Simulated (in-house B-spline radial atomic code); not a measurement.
**Run report: Fm⁷⁺, RPA and GW calculation**

- system: Fm⁷⁺, configuration [Rn] 5f7.
- method: RPA, second-order and SOSEX correlation energies and G0W0 (contour deformation) on a scalar-relativistic (spin-free one-electron X2C) mean field, all electrons, B-spline basis (in-house B-spline radial atomic code)

### Input file
```
Z = 100
electrons = 93.0
configuration = [Rn] 5f7
hamiltonian = x2c
method = lc_wpbe
lmax = 9
rms_radius = 5.885171946257791
spin_polarised = True
box_radius = 8.41
intervals = 65
```

Hardware: 1 CPU thread, shared host.

Launched within a batch (the task file carries these settings):
```bash
python <driver script> task.json out
```

The program writes its results to a structured record and prints no log; tables and figures of this report are taken from that record.

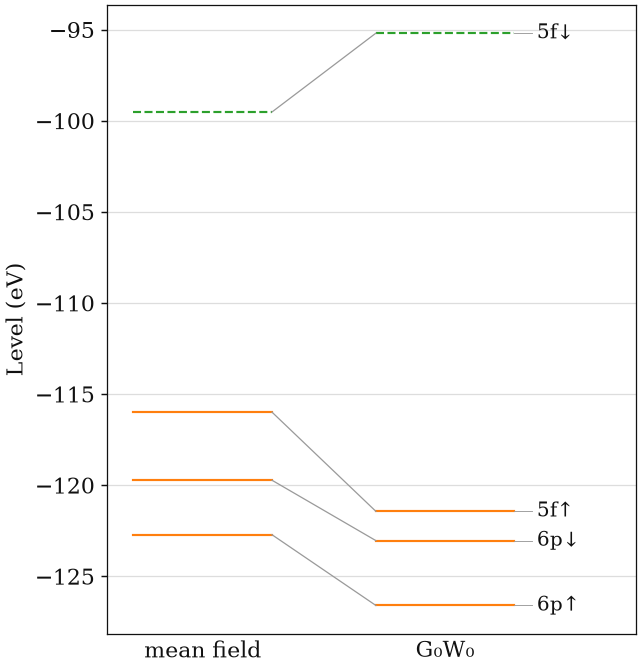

*Mean-field and G₀W₀ levels (solid occupied, dashed empty) for Fm⁷⁺ ([Rn] 5f⁷). All-electron spherical atom, scalar X2C, LC-wPBE start, no spin-orbit coupling, Breit or QED terms; computed with a B-spline radial code. The quasi-particle equation is solved at full frequency; levels of low quasi-particle weight Z are left out. Σ columns are in eV, and Σc holds an estimate for the angular momenta beyond the basis.*

G₀W₀ moves the highest occupied level, 5f↑, from −115.98 to −121.43 eV (renormalisation factor Z = 0.95). The empty level 5f↓ goes from −99.51 to −95.19 eV.

| Level | Mean field (eV) | Σx − vxc (eV) | Σc (eV) | Z | G₀W₀ (eV) |
| --- | --- | --- | --- | --- | --- |
| 5f↓ | −99.51 | 10.41 | −6.08 | 0.96 | −95.19 |
| 5f↑ | −115.98 | −6.00 | 0.55 | 0.95 | −121.43 |
| 6p↓ | −119.72 | −1.83 | −1.49 | 0.96 | −123.03 |
| 6p↑ | −122.71 | −3.54 | −0.34 | 0.93 | −126.59 |

### Summary

| quantity | value |
| --- | --- |
| outcome | converged |
| mean-field total energy | −34731.99110 hartree |
| total energy with exact exchange alone | −34721.86879 hartree |
| exact exchange energy | −556.83540 hartree |
| RPA correlation, extrapolated in the angular momentum of the empty orbitals | −8.74720 hartree |
| RPA correlation, as summed | −8.47592 hartree |
| direct second-order term | −9.77139 hartree |
| second-order exchange term | 2.40755 hartree |
| SOSEX term | 2.29247 hartree |
| wall time | 18 s |

### Remarks

Limits: spin-orbit coupling, Breit and QED terms are absent.
